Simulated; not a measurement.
# 1T-PtSe2 bilayer (AA) in a perpendicular field

Wanted: the out-of-plane response of the 1T-PtSe2 bilayer (AA). A positive field points along +c.

Calculated with an electronic-structure code; plane-wave DFT, PBE-D3(BJ), built-in PAW.

## Step 1: The structure

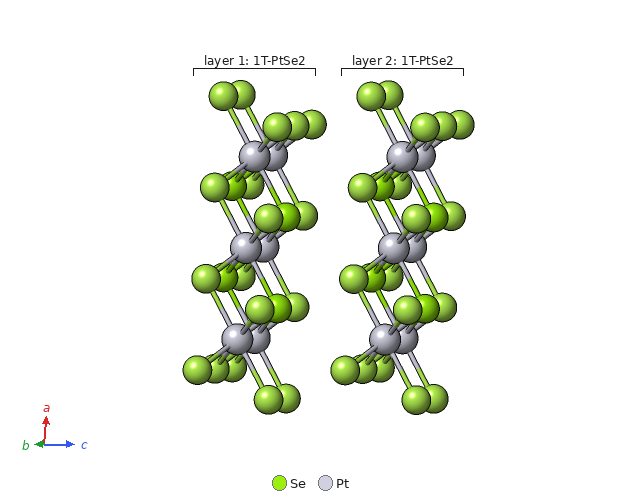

Start, viewed from the side, with the c axis across the page; selenium green, platinum light grey. 2×1×1 cells are drawn. Some periodic images of atoms are drawn too.

The cell holds 6 atoms: 4 Se and 2 Pt. Cell: a = 3.750 Å, b = 3.750 Å, c = 46.235 Å, α = 90.0°, β = 90.0°, γ = 120.0°. Regions: layer 1: 1T-PtSe2, 3 atoms (2 Se and 1 Pt); layer 2: 1T-PtSe2, 3 atoms (2 Se and 1 Pt). Vacuum lies along c.

## Step 2: Relaxing the slab

The starting cell is a guess, so the in-plane lattice and the atoms are relaxed first, with the slab cut off from its images along the normal.

File input.yaml:

```yaml
crystal:
  lattice:
    - [3.75, 0.0, 0.0]
    - [-1.875, 3.2475952642, 0.0]
    - [0.0, 0.0, 46.23543559]
  atoms:
    - { symbol: Se, position: [0.6666666667, 0.3333333333, 0.4174287482] }
    - { symbol: Pt, position: [0.0, 0.0, 0.4419523389] }
    - { symbol: Se, position: [0.3333333333, 0.6666666667, 0.4664759295] }
    - { symbol: Se, position: [0.6666666667, 0.3333333333, 0.5335240705] }
    - { symbol: Pt, position: [0.0, 0.0, 0.5580476611] }
    - { symbol: Se, position: [0.3333333333, 0.6666666667, 0.5825712518] }
  periodic: [true, true, false]
kpoints:
  mp_grid: { grid: [12, 12, 1] }
hamiltonian:
  xc: pbe
  dispersion: d3bj
scf:
  occupations: { method: fermi_dirac, width: 0.05 }
  convergence: { dr2_threshold: 1.0e-09 }
relax:
  f_tol: 0.004
  max_steps: 90
  cell: {}
output:
  write_potential: true
  write_density: true
  volumetric_format: npy
```

Run with:

```
> dft run input.yaml --threads 4 --pin off --max-ram 8192MiB --backend cpu --events-out ev --progress --plain --runs-dir out
```

Numbers of over 12 decimals in the logs are rounded to 6 here.

The program printed:

```text
Warning: relax.cell: scf.convergence.dr2_threshold = 1e-9 eV is looser than the 1.92920717431e-10 eV advised for a relaxation that steers and ends on the stress (1e-10 eV for each atom of the cell: 6, times the square of relax.cell.stress_2d_tol = 0.05 N/m over 17.6 Å (the atoms' height at the walk's start and 5 Å past either face), 2.835e-2 GPa, over a crystal's default 0.05). What an SCF threshold leaves in a stress goes as its square root, and in the free energy as the threshold itself, and one threshold admits the most on a small cell: [figures from the program's tests cut] Set scf.convergence.dr2_threshold to 1.92920717431e-10 eV or tighter. [rest of the remark cut]
Engine: dft, x86_64-unknown-linux-gnu
Pseudopotentials: kind: paw
Pseudopotential: Se, paw, valence charge 16, recommended cutoff 420 eV (normal), Se.paw
Pseudopotential: Pt, paw, valence charge 18, recommended cutoff 420 eV (normal), Pt.paw
Functional definition: PBE
  parameter kappa = 0.804
  parameter beta = 0.066725
  exchange = pbe_x(kappa = kappa, mu = beta*pi^2/3)
  correlation = pbe_c(beta = beta)
Crystal: 6 atoms, lattice volume = 563.077 Å³
Basis set: ecut = 420 eV, 11087 PW (Γ), exchange–correlation on 54×54×640 points (8 copies of the dense FFT grid, shifted against one another)
Bands: 60, of which v1, the nominal top of the filled ones, is band 50 counted from 1 (49 counted from 0)
Symmetry: 12 space group operations
Space group: P-3m1 (ITA 164), of the structure as read, at distance tolerance 8.3e-5 Å
k-points: 19 of 144
Non-local potential: Se, projectors of the file, l = 0: 2, l = 1: 2, l = 2: 3, l = 3: 1
Non-local potential: Pt, projectors of the file, l = 0: 3, l = 1: 2, l = 2: 2, l = 3: 1
PAW form: soft (Blöchl's): semilocal exchange-correlation on the pseudo side does not see the compensation charge
PAW one-centre angular grid: Se, 590 points (default); XC on 64 Gauss nodes
PAW one-centre angular grid: Pt, 590 points (default); XC on 64 Gauss nodes
Initial density: superposition of atomic densities (neutral atoms: chi_scale 0, normalization atom), corrected by the library's trained network
Initial wavefunctions: pseudopotential atomic-orbital guess
Functional: x = pbe(κ = 0.804, μ = 0.219515), c = pbe(β = 0.066725)
SCF iter   1: F=—  HF=-46926.194299 eV  |F-HF|=—  |Δ(HF+E_count)|=         —  Δρ=1.65e-3  dr2=2.86e-2  ethr=1.77e-3  ⟨swp⟩=14.4  Hψ=6490  notcnv=0  defer=14
preconditioner: auto → Resta (q_TF=auto, 2.045 Å⁻¹)  ε∞=2.1  [insulator: Δε(μ)=0.683 eV  Ē_g=10.028 eV  σ=0.050 eV  W_gap=1.00  n_scr=84 (ndim 8)  ℏωp=10.4 eV  f_vac=0.760  D(μ)=0.01/eV (n_scr^D=0)  ε∞_Penn≈2.1  vacuum switching on, ρ_ref=7.3e-3 e/Å³]
SCF iter   2: F=—  HF=-46926.178201 eV  |F-HF|=—  |Δ(HF+E_count)|=   1.61e-2  Δρ=9.72e-4  dr2=2.32e-2  ethr=2.86e-5  ⟨swp⟩=4.0  Hψ=3014  notcnv=0  defer=71
SCF iter   3: F=—  HF=-46926.177035 eV  |F-HF|=—  |Δ(HF+E_count)|=   1.17e-3  Δρ=6.13e-4  dr2=1.07e-2  ethr=2.32e-5  ⟨swp⟩=3.0  Hψ=1715  notcnv=0  defer=71
SCF iter   4: F=—  HF=-46926.176288 eV  |F-HF|=—  |Δ(HF+E_count)|=   7.47e-4  Δρ=2.77e-4  dr2=1.46e-3  ethr=1.07e-5  ⟨swp⟩=2.1  Hψ=1409  notcnv=0  defer=71
SCF iter   5: F=—  HF=-46926.176290 eV  |F-HF|=—  |Δ(HF+E_count)|=   1.80e-6  Δρ=6.62e-5  dr2=6.57e-5  ethr=1.46e-6  ⟨swp⟩=2.8  Hψ=1636  notcnv=0  defer=71
SCF iter   6: F=—  HF=-46926.176306 eV  |F-HF|=—  |Δ(HF+E_count)|=   1.60e-5  Δρ=2.45e-5  dr2=3.01e-6  ethr=6.57e-8  ⟨swp⟩=3.2  Hψ=1918  notcnv=0  defer=71
SCF iter   7: F=—  HF=-46926.176428 eV  |F-HF|=—  |Δ(HF+E_count)|=   1.21e-4  Δρ=9.65e-6  dr2=5.83e-7  ethr=3.01e-9  ⟨swp⟩=3.9  Hψ=2837  notcnv=0  defer=72
SCF iter   8: F=—  HF=-46926.176428 eV  |F-HF|=—  |Δ(HF+E_count)|=   3.71e-7  Δρ=2.30e-6  dr2=3.13e-8  ethr=5.83e-10  ⟨swp⟩=3.0  Hψ=1798  notcnv=0  defer=72
SCF iter   9: F=—  HF=-46926.176428 eV  |F-HF|=—  |Δ(HF+E_count)|=   2.68e-8  Δρ=5.02e-7  dr2=2.03e-9  ethr=3.13e-11  ⟨swp⟩=3.5  Hψ=2403  notcnv=0  defer=72
SCF iter  10: F=-46926.176428 eV  HF=-46926.176428 eV  |F-HF|=8.59e-10  |Δ(HF+E_count)|=   4.92e-9  Δρ=1.42e-7  dr2=8.48e-11  ethr=1.00e-12  ⟨swp⟩=12.3  Hψ=8319  notcnv=0
SCF 1 converged in 10 iterations: F = -46926.176428 eV  dr2 = 8.48e-11
  greatest PAW one-centre occupation: 1.000 electrons in one spin orbital (limit 2), on the Pt atom at site 4 (counted from 0), in its partial waves of l = 0
relax step   1: F+E_penalty+E_count = -46926.17642798 eV  Δ(F+E_penalty+E_count) = +0.000e0 eV  max|allowed force component| = 2.160e0 eV/Å  Δτ_max = 0.0000 Å  P = +10.863 N/m  Ω = 563.077 Å³  fix = [c, alpha, beta]  reactions: c +0.000 N/m  (10 SCF iters, accepted)
Crystal: 6 atoms, lattice volume = 566.117 Å³
Basis set: ecut = 420 eV, 11111 PW (Γ), exchange–correlation on 54×54×640 points (8 copies of the dense FFT grid, shifted against one another)
Initial density: handed on by an earlier stage of this run
Initial wavefunctions: those handed on with the density
iter 1 solved again at ethr=1.22e-4 eV; its pass at ethr=3.10e-3 eV (dr2=1.22e-1 eV) is discarded
SCF iter   1: F=—  HF=-46926.886664 eV  |F-HF|=—  |Δ(HF+E_count)|=         —  Δρ=6.07e-3  dr2=1.23e-1  ethr=1.22e-4  ⟨swp⟩=4.1  Hψ=6272  notcnv=0
preconditioner: auto → LDOS  [insulator: Δε(μ)=0.378 eV  Ē_g=9.422 eV  σ=0.050 eV  W_gap=0.96  n_scr=84 (ndim 8)  ℏωp=10.4 eV  f_vac=0.753  D(μ)=0.10/eV (n_scr^D=2)  ε∞_Penn≈2.2  β→1.0]
SCF iter   2: F=—  HF=-46926.917781 eV  |F-HF|=—  |Δ(HF+E_count)|=   3.11e-2  Δρ=3.98e-3  dr2=2.61e-1  ethr=1.22e-4  ⟨swp⟩=5.1  Hψ=2821  notcnv=0  defer=1
preconditioner: auto → Resta (q_TF=auto, 2.044 Å⁻¹)  ε∞=2.2  [insulator: Δε(μ)=0.534 eV  Ē_g=9.337 eV  σ=0.050 eV  W_gap=0.99  n_scr=84 (ndim 8)  ℏωp=10.4 eV  f_vac=0.754  D(μ)=0.02/eV (n_scr^D=0)  ε∞_Penn≈2.2  vacuum switching on, ρ_ref=6.3e-3 e/Å³  β→0.5]
SCF iter   3: F=—  HF=-46926.871076 eV  |F-HF|=—  |Δ(HF+E_count)|=   4.67e-2  Δρ=1.72e-3  dr2=3.53e-2  ethr=1.22e-4  ⟨swp⟩=4.7  Hψ=2667  notcnv=0  defer=49
SCF iter   4: F=—  HF=-46926.869289 eV  |F-HF|=—  |Δ(HF+E_count)|=   1.79e-3  Δρ=8.05e-4  dr2=1.57e-2  ethr=3.53e-5  ⟨swp⟩=2.6  Hψ=1534  notcnv=0  defer=55
SCF iter   5: F=—  HF=-46926.868142 eV  |F-HF|=—  |Δ(HF+E_count)|=   1.15e-3  Δρ=3.08e-4  dr2=3.02e-4  ethr=1.57e-5  ⟨swp⟩=2.0  Hψ=1338  notcnv=0  defer=55
SCF iter   6: F=—  HF=-46926.868252 eV  |F-HF|=—  |Δ(HF+E_count)|=   1.09e-4  Δρ=1.17e-4  dr2=5.13e-5  ethr=3.02e-7  ⟨swp⟩=3.3  Hψ=1982  notcnv=0  defer=55
SCF iter   7: F=—  HF=-46926.868320 eV  |F-HF|=—  |Δ(HF+E_count)|=   6.85e-5  Δρ=4.01e-5  dr2=1.02e-5  ethr=5.13e-8  ⟨swp⟩=3.1  Hψ=1919  notcnv=0  defer=55
[...]
SCF iter   8: F=—  HF=-46926.923622 eV  |F-HF|=—  |Δ(HF+E_count)|=   3.14e-5  Δρ=8.92e-6  dr2=2.43e-7  ethr=9.33e-9  ⟨swp⟩=3.5  Hψ=1964  notcnv=0  defer=55
SCF iter   9: F=—  HF=-46926.923732 eV  |F-HF|=—  |Δ(HF+E_count)|=   1.10e-4  Δρ=2.38e-6  dr2=1.68e-8  ethr=2.43e-10  ⟨swp⟩=3.9  Hψ=2607  notcnv=0  defer=55
SCF iter  10: F=—  HF=-46926.923732 eV  |F-HF|=—  |Δ(HF+E_count)|=   3.19e-8  Δρ=5.32e-7  dr2=1.12e-9  ethr=1.68e-11  ⟨swp⟩=3.2  Hψ=1975  notcnv=0  defer=55
SCF iter  11: F=-46926.923732 eV  HF=-46926.923732 eV  |F-HF|=2.84e-10  |Δ(HF+E_count)|=   3.06e-9  Δρ=1.03e-7  dr2=7.40e-11  ethr=1.00e-12  ⟨swp⟩=11.3  Hψ=7979  notcnv=0
SCF 3 converged in 11 iterations: F = -46926.923732 eV  dr2 = 7.40e-11
relax step   3: F+E_penalty+E_count = -46926.92373175 eV  Δ(F+E_penalty+E_count) = -5.529e-2 eV  max|allowed force component| = 1.899e-1 eV/Å  Δτ_max = 0.1948 Å  P = +0.030 N/m  Ω = 556.236 Å³  energy of the carried Pulay correction = +3.368e-4 eV  fix = [c, alpha, beta]  reactions: c +0.000 N/m  (11 SCF iters, accepted)
[...]
relax step   4: F+E_penalty+E_count = -46926.92712343 eV  Δ(F+E_penalty+E_count) = -3.392e-3 eV  max|allowed force component| = 4.769e-2 eV/Å  Δτ_max = 0.0376 Å  P = -0.024 N/m  Ω = 558.305 Å³  energy of the carried Pulay correction = +2.345e-4 eV  fix = [c, alpha, beta]  reactions: c -0.000 N/m  (9 SCF iters, accepted)
[...]
relax step   5: F+E_penalty+E_count = -46926.92764267 eV  Δ(F+E_penalty+E_count) = -5.192e-4 eV  max|allowed force component| = 1.486e-2 eV/Å  Δτ_max = 0.0209 Å  P = +0.083 N/m  Ω = 558.496 Å³  energy of the carried Pulay correction = +2.251e-4 eV  fix = [c, alpha, beta]  reactions: c +0.000 N/m  (9 SCF iters, accepted)
[...]
relax step   6: F+E_penalty+E_count = -46926.92766410 eV  Δ(F+E_penalty+E_count) = -2.143e-5 eV  max|allowed force component| = 1.959e-3 eV/Å  Δτ_max = 0.0014 Å  P = +0.008 N/m  Ω = 558.594 Å³  energy of the carried Pulay correction = +2.202e-4 eV  fix = [c, alpha, beta]  reactions: c +0.000 N/m  (7 SCF iters, accepted)
Basis set: ecut = 420 eV, 10955 PW (Γ), exchange–correlation on 50×50×640 points (8 copies of the dense FFT grid, shifted against one another)
Initial wavefunctions: pseudopotential atomic-orbital guess (no wavefunctions were taken with the density)
iter 1 solved again at ethr=9.03e-7 eV; its pass at ethr=3.10e-3 eV (dr2=9.03e-4 eV) is discarded
SCF iter   1: F=—  HF=-46926.927376 eV  |F-HF|=—  |Δ(HF+E_count)|=         —  Δρ=6.91e-6  dr2=5.14e-8  ethr=9.03e-7  ⟨swp⟩=6.2  Hψ=10780  notcnv=0
eigensolver tolerance schedule: the retry pair's looser diagonalisation over-reported the residual by 17574.73 of it (diagonalisation noise at an unbounded share of the residual, at the tolerance the schedule requests for it); recorded, not acted on — ethr = c·dr2/N_el stays at c = 1.0e-1
preconditioner: auto → LDOS  [insulator: Δε(μ)=0.255 eV  Ē_g=9.587 eV  σ=0.050 eV  W_gap=0.85  n_scr=84 (ndim 8)  ℏωp=10.4 eV  f_vac=0.762  D(μ)=0.30/eV (n_scr^D=4)  ε∞_Penn≈2.2  β→1.0]
SCF iter   2: F=—  HF=-46926.927462 eV  |F-HF|=—  |Δ(HF+E_count)|=   8.60e-5  Δρ=4.51e-6  dr2=1.74e-7  ethr=5.14e-11  ⟨swp⟩=5.9  Hψ=4365  notcnv=0
SCF iter   3: F=—  HF=-46926.927462 eV  |F-HF|=—  |Δ(HF+E_count)|=   1.49e-8  Δρ=3.80e-6  dr2=1.59e-7  ethr=5.14e-11  ⟨swp⟩=3.0  Hψ=2460  notcnv=0
SCF iter   4: F=—  HF=-46926.927462 eV  |F-HF|=—  |Δ(HF+E_count)|=   1.59e-8  Δρ=1.42e-6  dr2=1.92e-8  ethr=5.14e-11  ⟨swp⟩=3.0  Hψ=1803  notcnv=0
SCF iter   5: F=—  HF=-46926.927462 eV  |F-HF|=—  |Δ(HF+E_count)|=  9.39e-10  Δρ=4.01e-7  dr2=4.00e-9  ethr=1.92e-11  ⟨swp⟩=2.1  Hψ=1524  notcnv=0
SCF iter   6: F=-46926.927462 eV  HF=-46926.927462 eV  |F-HF|=1.05e-9  |Δ(HF+E_count)|=  5.17e-10  Δρ=1.69e-7  dr2=5.73e-10  ethr=1.00e-12  ⟨swp⟩=15.5  Hψ=8959  notcnv=0
SCF 7 converged in 6 iterations: F = -46926.927462 eV  dr2 = 5.73e-10
relax step   7: F+E_penalty+E_count = -46926.92746172 eV  Δ(F+E_penalty+E_count) = +2.024e-4 eV  max|allowed force component| = 1.964e-3 eV/Å  Δτ_max = 0.0000 Å  P = +0.005 N/m  Ω = 558.594 Å³  fix = [c, alpha, beta]  reactions: c +0.000 N/m  stress off target by 5.11e-3 N/m on what of the cell is left free  SCF on the basis re-selected at this cell (its energy is not comparable with the rows above)  (6 SCF iters)
basis re-selected at this cell: Δ(F+E_penalty+E_count) = +2.024e-4 eV, ΔP = -0.003 N/m vs the last step (what re-selecting the basis moved, of the pressure what is left beyond the Pulay correction that the steps carried, after the strain that the cell walked since its last selection, with what the two solves' SCF thresholds leave and, on support functions, any second-order correction that the steps lacked; it is no measure of the basis error at this ecutwfc). The dense FFT grid was sized anew with the basis: this SCF ran on 25×25×320 points, the steps before it on 27×27×320, so part of this shift can come from that change (see relax.cell in the input reference). [rest of the remark cut]
SCF converged after 6 iterations
Free energy (F): -46926.927462 eV
Harris-Foulkes:  -46926.927462 eV  (|F-HF|=1.05e-9)
Internal energy: -46926.924120 eV  (E = F + TS)
E sigma→0 (E₀):  -46926.925791 eV
Entropy (-TS):   -0.003342 eV (-0.557 meV/atom)
Fermi energy:    -4.691109 eV
--- Per-component energies (eV) ---
  E_band       = -3704.244090
  E_kinetic    = 1747.784428
  E_local      = -643866.488625  (includes V_loc(G=0)·N_el)
  E_nonlocal   = -1981.166056
  E_hartree    = 320550.369978
  E_xc         = -940.439507
  E_vxc        = -998.522696  (∫ρ·V_xc dr)
  E_paw        = -26555.764079  (= ΣΔE_a)
  E_vpaw       = 293.400644  (= ΣTr[D̂ρ^β])
  E_aug_tail   = -0.001979  (compensation charges beyond the density's cutoff)
  E_ewald      = 304121.090672
  E_disp       = -2.308953  (pairwise vdW)
  E_smearing   = -0.003342  (= −TS)
  E_closure    = 0.000000  (closes the sum)
  Σ components = -46926.927462   (vs F -46926.927462, Δ=0.00e0)
--- Forces (eV/Å), atoms counted from 1 ---
  atom   1  Se     0.00000000     0.00000000    -0.00123974
  atom   2  Pt     0.00000000     0.00000000     0.00196393
  atom   3  Se     0.00000000     0.00000000    -0.00101150
  atom   4  Se     0.00000000    -0.00000000     0.00101150
  atom   5  Pt     0.00000000    -0.00000000    -0.00196393
  atom   6  Se    -0.00000000    -0.00000000     0.00123974
  max |Σ_I F_I| component: 3.47e-18 eV/Å
--- 2D stress c σ (N/m, compression-positive) ---
        0.005110       0.000000       0.000000
        0.000000       0.005110       0.000000
        0.000000       0.000000       0.000000
  P = ½ c Tr σ = 0.0051 N/m
--- Band table (eV; the first three rows and the last of 19) ---
  k-point 0: bands = [... 46 lower, -6.0330, -5.7148, -5.7148, -5.0683, -3.1250, -3.1250, -2.5951, -2.5951, ... 6 higher]
  k-point 1: bands = [... 46 lower, -6.0312, -5.8152, -5.7045, -4.8170, -3.5325, -3.2538, -3.0780, -2.6759, ... 6 higher]
  k-point 2: bands = [... 46 lower, -6.1120, -5.8882, -5.7536, -5.1607, -3.9759, -3.6321, -3.4796, -2.8325, ... 6 higher]
  k-point 18: bands = [... 46 lower, -6.9930, -6.9930, -6.5495, -6.5495, -4.3654, -4.3654, -3.2116, -3.2116, ... 6 higher]
  the weakly bound empty levels are not read free of the cell's end (no_gap_told)
--- Relaxed structure (6 steps of the walk, 6 accepted, 1 SCFs on fresh bases) ---
  F+E_penalty+E_count = -46926.92746172 eV   max|allowed force component| = 1.964e-3 eV/Å   (the final SCF, on the basis selected at the relaxed cell)
  cell:  # Å, volume = 558.5941 Å³
    - [3.735041, 0, 0]
    - [-1.867521, 3.234641, 0]
    - [0, 0, 46.23543559]
  atoms:
    - { symbol: Se, position: [0.666667, 0.333333, 0.418014] }
    - { symbol: Pt, position: [2.1153247641224183e-18, 0, 0.446588] }
    - { symbol: Se, position: [0.333333, 0.666667, 0.474456] }
    - { symbol: Se, position: [0.666667, 0.333333, 0.525544] }
    - { symbol: Pt, position: [-2.1153247641223906e-18, 0, 0.553412] }
    - { symbol: Se, position: [0.333333, 0.666667, 0.581986] }
```

Elapsed: 1.8 min, on 4 threads of Intel Xeon at 2.70GHz, shared host; peak memory 1.4 GiB.

Step by step:

| step | energy less that of the first step (eV) | largest force component (eV/Å) | volume (Å³) |
| --- | --- | --- | --- |
| 1 | 0.0000 | 2.1601 | 563.08 |
| 2 | -0.6920 | 0.2299 | 566.12 |
| 3 | -0.7473 | 0.1899 | 556.24 |
| 4 | -0.7507 | 0.0477 | 558.30 |
| 5 | -0.7512 | 0.0149 | 558.50 |
| 6 | -0.7512 | 0.0020 | 558.59 |
| 7* | -0.7510 | 0.0020 | 558.59 |

Relaxation steps marked * repeat the geometry before them on a plane-wave basis chosen anew for their cell, so energy and pressure can jump there.

The run keeps the 12 symmetry operations that it works with, so distortions that break them were not tested.

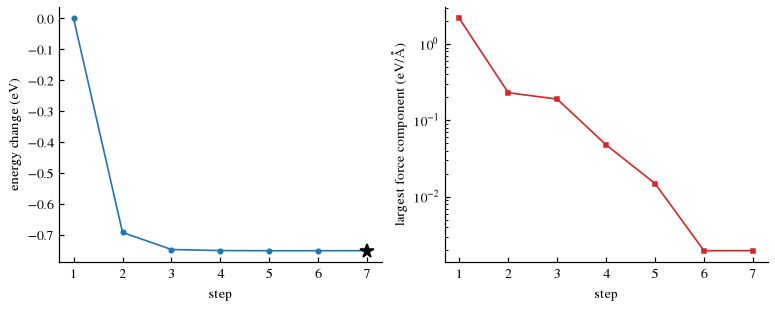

Energy and largest force along the relaxation. Stars mark steps on a basis chosen anew.

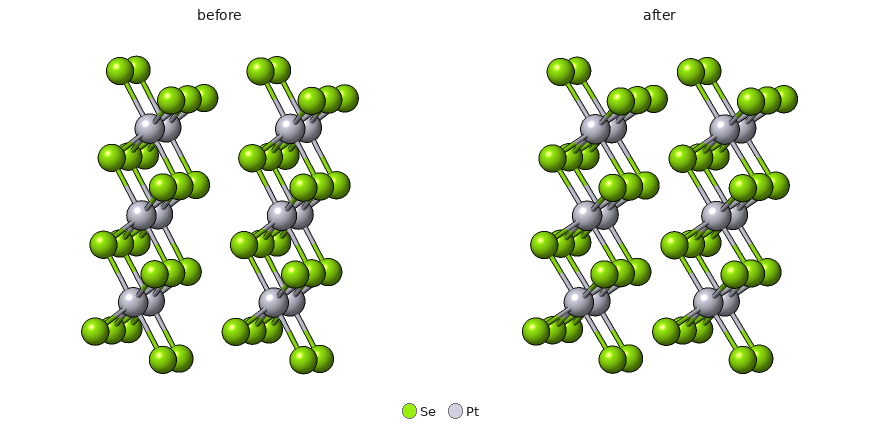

The structure before and after the relaxation, drawn at the same scale.

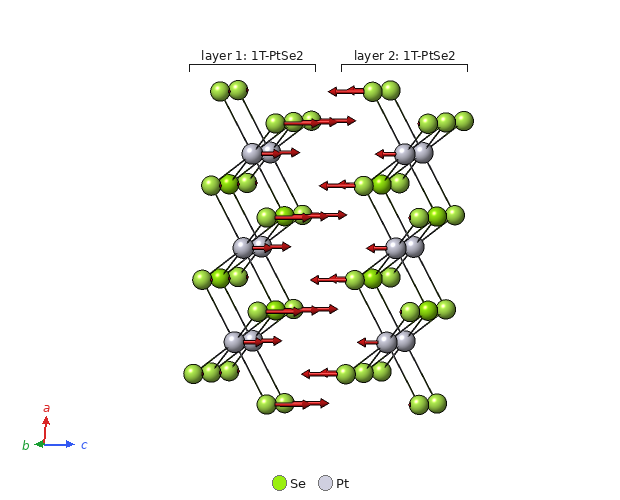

Displacements in the relaxation, exaggerated, measured against the changing cell; the longest in the cell stands for 0.37 Å. 2×1×1 cells are drawn. Some periodic images of atoms are drawn too.

| cell as run | before | after | change |
| --- | --- | --- | --- |
| a (Å) | 3.750 | 3.735 | -0.4 % |
| b (Å) | 3.750 | 3.735 | -0.4 % |

The atoms that moved most (Å, along periodic axes as changes of fractional coordinates times the final cell, across vacuum about the mean position):

| atom | dx | dy | dz | length |
| --- | --- | --- | --- | --- |
| Se3 | 0.000 | 0.000 | 0.369 | 0.369 |
| Se4 | 0.000 | 0.000 | -0.369 | 0.369 |
| Pt5 | 0.000 | 0.000 | -0.214 | 0.214 |
| Pt2 | 0.000 | 0.000 | 0.214 | 0.214 |
| Se1 | 0.000 | 0.000 | 0.027 | 0.027 |
| Se6 | 0.000 | 0.000 | -0.027 | 0.027 |

Final coordinates:

```cif
data_structure
_symmetry_space_group_name_H-M 'P 1'
_symmetry_Int_Tables_number 1
_cell_length_a 3.7350
_cell_length_b 3.7350
_cell_length_c 46.2354
_cell_angle_alpha 90.000
_cell_angle_beta 90.000
_cell_angle_gamma 120.000
_cell_volume 558.59
loop_
_atom_site_label
_atom_site_type_symbol
_atom_site_fract_x
_atom_site_fract_y
_atom_site_fract_z
_atom_site_occupancy
Se1 Se 0.66667 0.33333 0.41801 1
Pt2 Pt 0.00000 0.00000 0.44659 1
Se3 Se 0.33333 0.66667 0.47446 1
Se4 Se 0.66667 0.33333 0.52554 1
Pt5 Pt 0.00000 0.00000 0.55341 1
Se6 Se 0.33333 0.66667 0.58199 1
```

This step gave:

| Property | Result |
| --- | --- |
| energy at zero smearing | -46926.9258 eV |

The lattice constant a goes from 3.750 to 3.735 Å.

(Part 1 of 3 ends here.)

[Logs are printed without paths, hosts, clocks, repeated set-up lines and the standing remarks that a program may print on its own settings, such as how far it seeks lower states.]

[Hosts, paths, dates, database ids (printed as entryN), source tags and the programs' standing remarks are cut or masked in the printed files.]

[Maps of the electrostatic potential energy from the program leave out the sawtooth potential of an applied field or a dipole correction, so their vacuum need not be flat; planar profiles and work functions include it.]
